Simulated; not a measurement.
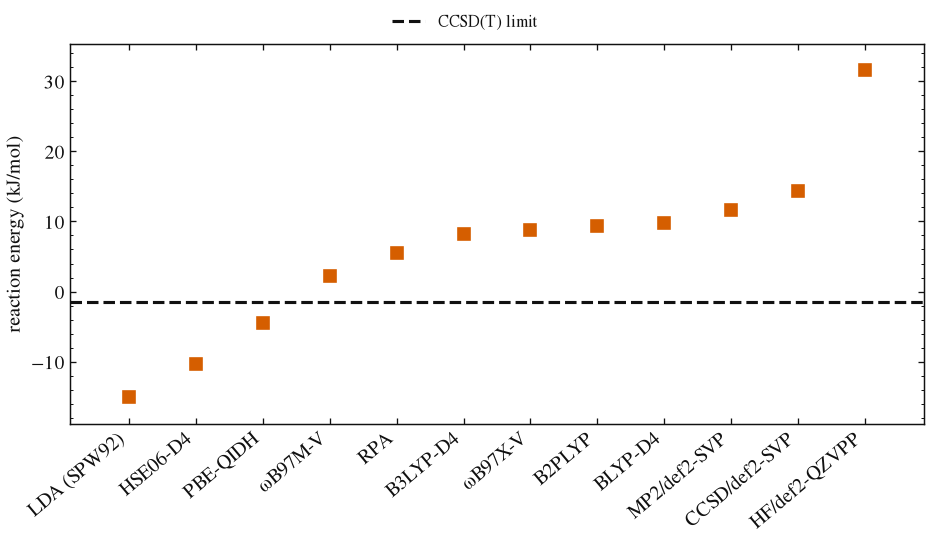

Electronic reaction energy of C₂H₇GaO (CC[O][GaH2]) + PH₃S (PS) → GaPH₄S (S[PH][GaH2]) + C₂H₆O (CCO) (SMILES in brackets) at several levels (functionals in def2-TZVPP unless a basis is named), isolated molecules at PBE0-D4 triple-zeta geometries, minima by their frequencies, no zero-point or thermal terms. The line is frozen-core CCSD(T) at the basis limit (MP2 extrapolated from triple and quadruple zeta, plus CCSD(T) less MP2 in a smaller set). PBE-QIDH, RPA and B2PLYP hold a correlation term that converges slowly with the basis, so part of the distance to the limit is basis error. No dispersion term is added to PBE-QIDH and B2PLYP. The distance of MP2/def2-SVP and CCSD/def2-SVP to the limit includes basis error. The limit lies 4.2 kJ/mol from CCSD(T)/def2-TZVPP, so the line itself is uncertain by a part of that.

Q: Which level comes closest to the line (CCSD(T) limit), and which misses most?

A: Closest PBE-QIDH (−4.4 kJ/mol), against −1.5 kJ/mol; farthest HF/def2-QZVPP (31.6 kJ/mol).

Q: Give the values.

A:
```tsv
level	kJ/mol	less CCSD(T) limit
LDA (SPW92)	−15.1	−13.5
HSE06-D4	−10.3	−8.7
PBE-QIDH	−4.4	−2.9
ωB97M-V	2.2	3.7
RPA	5.6	7.1
B3LYP-D4	8.2	9.7
ωB97X-V	8.8	10.4
B2PLYP	9.4	10.9
BLYP-D4	9.8	11.3
MP2/def2-SVP	11.7	13.2
CCSD/def2-SVP	14.3	15.9
HF/def2-QZVPP	31.6	33.1
CCSD(T) limit	−1.5	0.0
```

Caveats: no scalar relativity up to krypton; outer-core shells are correlated without core-valence functions, which makes the correlated values less sure; one conformer of each flexible molecule.
